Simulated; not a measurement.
# C2H6F2GeO2 (SMILES C[O][Ge]([F])([F])[O]C): what the fields show

```xyz
13

C    -1.8975   -0.4642    0.9243
O    -1.2101   -0.8287   -0.2647
Ge    0.5129   -1.0528   -0.2329
F     0.9573   -2.2307    0.9227
F     0.9284   -1.6433   -1.7817
O     1.4379    0.3637    0.1638
C     1.3947    1.4983   -0.6906
H    -1.8464   -1.2584    1.6747
H    -2.9414   -0.3038    0.6531
H    -1.5019    0.4604    1.3571
H     1.9782    2.2833   -0.2085
H     0.3719    1.8610   -0.8355
H     1.8364    1.2802   -1.6671
```

Geometry: PBE0-D4/def2-TZVP.

Method: RKS PBE0-D4/def2-TZVPP.

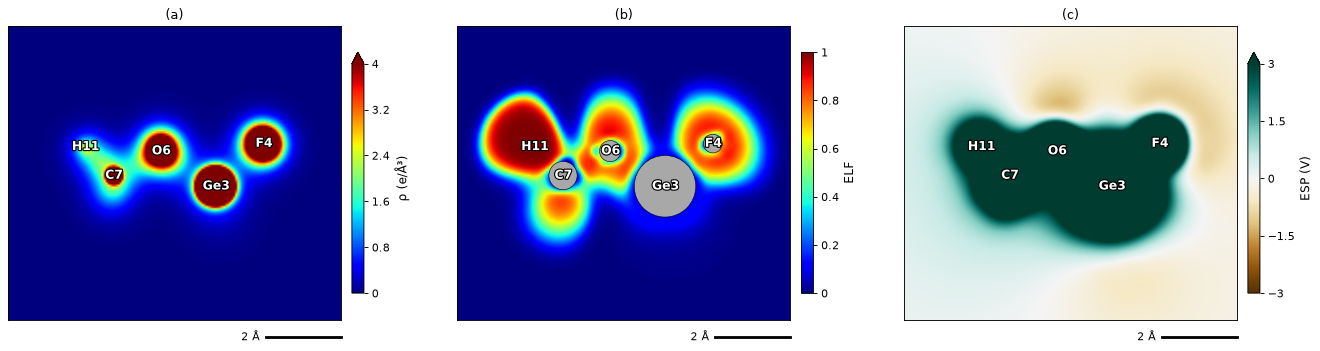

Figure 1. (a) total electron density; (b) electron localisation function; (c) electrostatic potential on the plane of atoms F4, Ge3 and O6. Grey discs cover the atomic cores in the ELF map.

> Describe what can be read from this map.

The plane passes through Ge, F, O, C and H nuclei. C–O (1.42 Å): ρ is about 2 e/Å³ halfway, with its minimum of 1.7 e/Å³ about 0.5 Å from C; the ELF peaks at about 0.85 between the atoms; a shared but strongly polarised pair. Ge–F (1.71 Å): ρ at the midpoint is about 1 e/Å³; the ELF peaks at about 0.80 in the valence shell of F, 0.5 Å from its nucleus, and is about 0.25 at the midpoint. Ge–O (1.74 Å): ρ at the midpoint is about 1.1 e/Å³; the ELF peaks at about 0.80 in the valence shell of O, 0.6 Å from its nucleus, and is about 0.35 at the midpoint. C–H (1.09 Å): the density is about 2.1 e/Å³ at the midpoint; the ELF climbs to about 1 towards the hydrogen, as it does in any bond to H; an ordinary covalent bond to hydrogen. The ELF also peaks beside F4 and O6, away from the bonds: lone-pair regions. In this plane, outside the dense part of the molecule, the potential is most negative (−1.3 V) near O6.

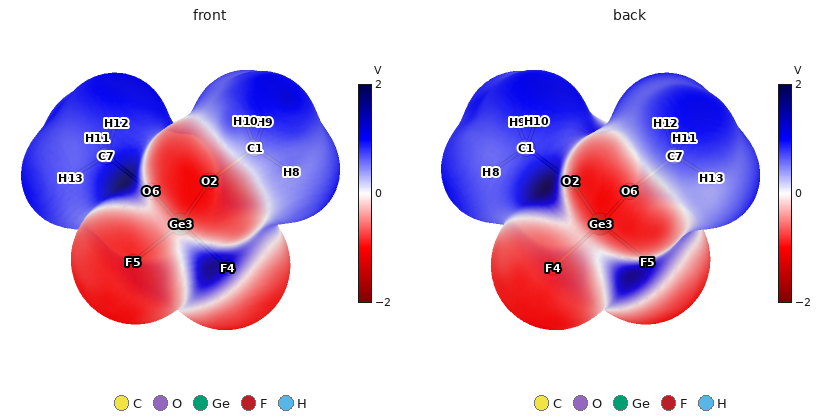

Figure 2. The electrostatic potential painted on the density surface at 0.002 e/bohr³, seen from the front and from behind; red is negative and blue positive.

> Where is the surface potential most negative and most positive?

The most negative region (about −1.0 V) lies over O2, F4, F5 and O6, the most positive (about +1.8 V) over Ge3.

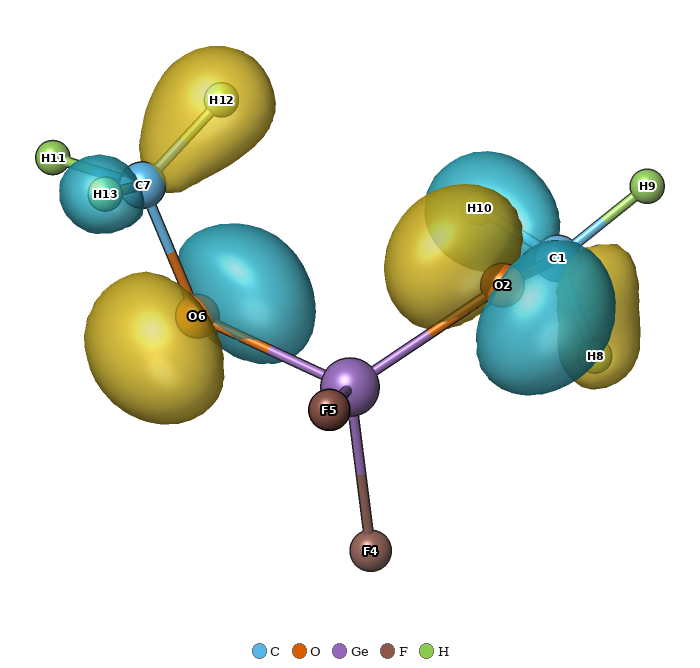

Figure 3. The HOMO at ±0.15 Å⁻³ᐟ² (yellow and cyan are the two phases), seen at a tilt.

> Where does this orbital lie, and at what energy?

Its weight (Hirshfeld) is mainly on O2 (about 30 %), O6 (about 30 %), C7 (about 5 %) and C1 (about 5 %). Its energy is −8.81 eV.

The PBE0-D4/def2-TZVPP single point behind this (13 atoms in its input) took 2.6 s of wall time on one NVIDIA H100 GPU, with 2 threads of AMD EPYC 7R13. Launch command: `dft run in.yaml --threads 2 --pin off --events-out ev --progress --plain --max-ram 32768MiB --backend cuda --devices 0, --max-vram 18GiB`. The host and GPU were shared with other jobs. The program was a development build.
